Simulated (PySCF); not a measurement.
**C3H8FN3Si: density, localisation and related maps**

```yaml
atoms:
  - { symbol: N, position_ang: [-2.0984, 1.8911, -1.2376] }
  - { symbol: C, position_ang: [-1.8803, 0.8495, -0.8175] }
  - { symbol: C, position_ang: [-1.5691, -0.4348, -0.2552] }
  - { symbol: C, position_ang: [-1.0261, -0.2781, 1.1840] }
  - { symbol: N, position_ang: [0.1482, 0.5508, 1.2644] }
  - { symbol: Si, position_ang: [1.7034, 0.0348, 0.7548] }
  - { symbol: N, position_ang: [1.8261, -0.2294, -0.9445] }
  - { symbol: F, position_ang: [1.8839, -1.4529, 1.3420] }
  - { symbol: H, position_ang: [-0.8005, -0.9062, -0.8728] }
  - { symbol: H, position_ang: [-2.4671, -1.0569, -0.2543] }
  - { symbol: H, position_ang: [-0.7609, -1.2686, 1.5579] }
  - { symbol: H, position_ang: [-1.8077, 0.1420, 1.8253] }
  - { symbol: H, position_ang: [-0.0719, 1.5278, 1.1512] }
  - { symbol: H, position_ang: [2.6759, 0.8801, 1.4223] }
  - { symbol: H, position_ang: [1.6394, 0.5364, -1.5715] }
  - { symbol: H, position_ang: [2.5975, -0.7767, -1.2926] }
```

Geometry: GFN2-xTB.

These are results of PySCF 2.14.0, PBE0/pcSseg-1, SCF density, gas phase, non-relativistic, not measurements.

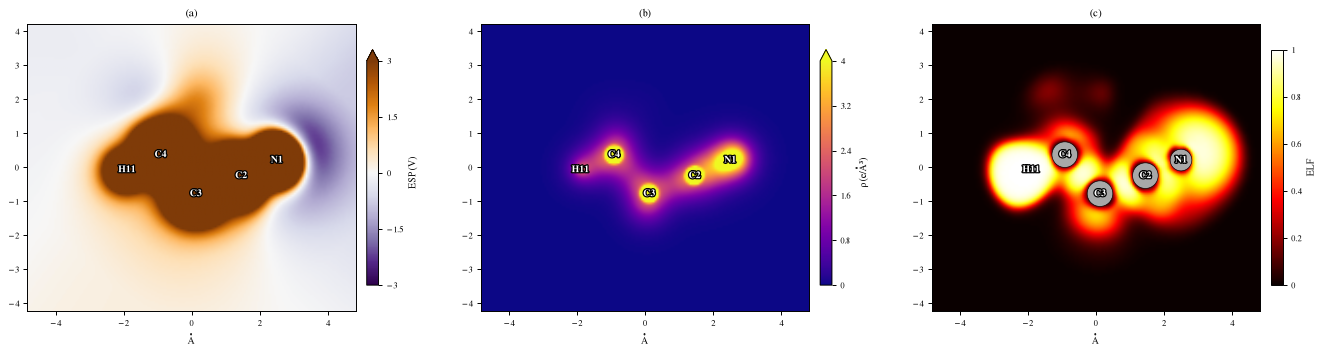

Figure 1. (a) molecular electrostatic potential; (b) electron density; (c) electron localisation function on the plane of atoms C2, C3 and C4. Grey discs cover the atomic cores in the ELF map.

Interpret the plot.

Atoms in the plane: N, C and H.
C–N (1.14 Å): the density is about 3.6 e/Å³ at the midpoint; the ELF peaks at about 0.85 between the atoms; a multiple bond.
C–C (1.44 Å): ρ at the midpoint is about 1.9 e/Å³; the ELF peaks at about 0.95 between the atoms (localised, covalent bonding).
C–C (1.55 Å): the density is about 1.6 e/Å³ at the midpoint; the ELF peaks at about 0.95 between the atoms, as expected for localised, covalent bonding.
C–H (1.09 Å): the density is about 2 e/Å³ at the midpoint; the ELF climbs to about 1 towards the hydrogen, as it does in any bond to H (a covalent bond by its length).
The ELF also peaks beside N1, away from the bonds: lone-pair regions.
In this plane, outside the dense part of the molecule, the potential is most negative (−2.2 V) near N1.

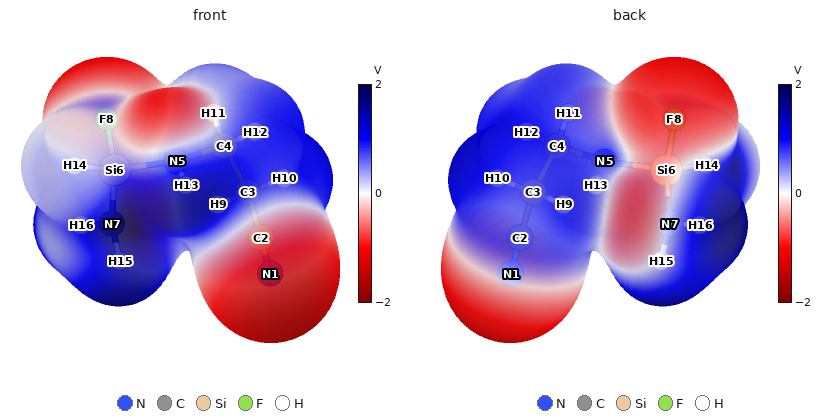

Figure 2. The electrostatic potential painted on the density surface at 0.002 e/bohr³, seen from the front and from behind; red is negative and blue positive.

Describe the electrostatic potential map.

The most negative region (about −1.8 V) lies over N1, the most positive (about +1.9 V) over Si6 and H16. N1 is a likely acceptor of a hydrogen bond.

Cost: the PBE0/pcSseg-1 NMR shielding run behind this (16 atoms in its input) needed 63 s (wall time) on one thread of Arm Neoverse N1, with a peak memory of 0.82 GiB. The host was shared, so the time is rough.
